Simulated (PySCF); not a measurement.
Input file:

```
{"job": {"kind": "nmr", "xc": "PBE0", "basis": {"default": "pcSseg-1", "Al": "pcSseg-2"}}, "charge": 0, "multiplicity": 1}
Al    -0.020553    -0.077536    -0.060234
C      1.887703    -0.161552     0.352725
C      2.361185    -1.382758     1.142878
H      2.178823     0.776075     0.861142
H      2.413978    -0.113986    -0.621662
H      3.454122    -1.385523     1.285702
H      1.906607    -1.424566     2.145527
H      2.095774    -2.324622     0.637941
C     -1.064034     1.510903    -0.514087
C     -2.513299     1.284406    -0.946054
H     -0.504929     2.061286    -1.294987
H     -1.022562     2.184997     0.363567
H     -3.033387     2.231279    -1.164410
H     -2.578430     0.662908    -1.853053
H     -3.096105     0.764134    -0.169792
C     -0.973131    -1.790198    -0.047868
N     -1.520324    -2.815856    -0.057074
```

Launched as:

```sh
OMP_NUM_THREADS=1 python probes_run.py task.json out
```

Geometry: PBE0-D3(BJ)/def2-SVP.

The calculation used PySCF, PBE0/pcSseg-1 Al:pcSseg-2, SCF density, gas phase, non-relativistic.

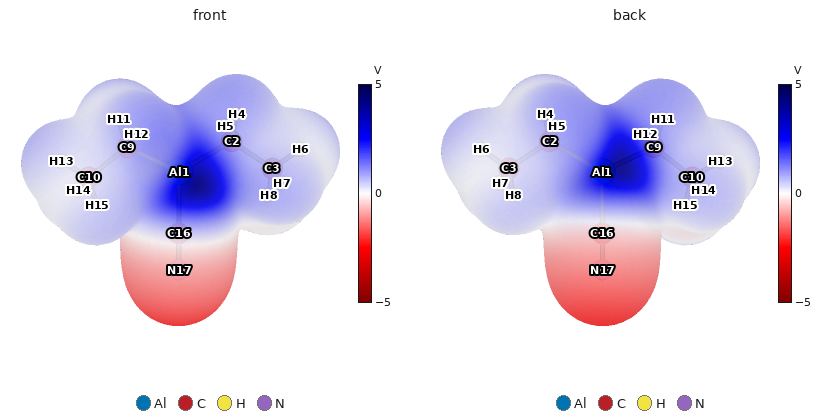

C$_{5}$H$_{10}$AlN (AlEt2(CN)). The molecular electrostatic potential painted on the density surface at 0.002 e/bohr³, seen from the front and from behind; the colour scale runs from red (negative) to blue (positive).

Question: Where is the surface potential most negative and most positive?

Answer: The most negative region (about −1.9 V) lies over N17, the most positive (about +3.9 V) over Al1. N17 is a likely acceptor of a hydrogen bond.

Timing: the PBE0/pcSseg-1 Al:pcSseg-2 NMR shielding run behind this (17 atoms in its input) took 53 s on one thread of Intel Xeon at 2.7 GHz, with a peak memory of 1.1 GiB. The host was shared with other jobs, which can slow a run.
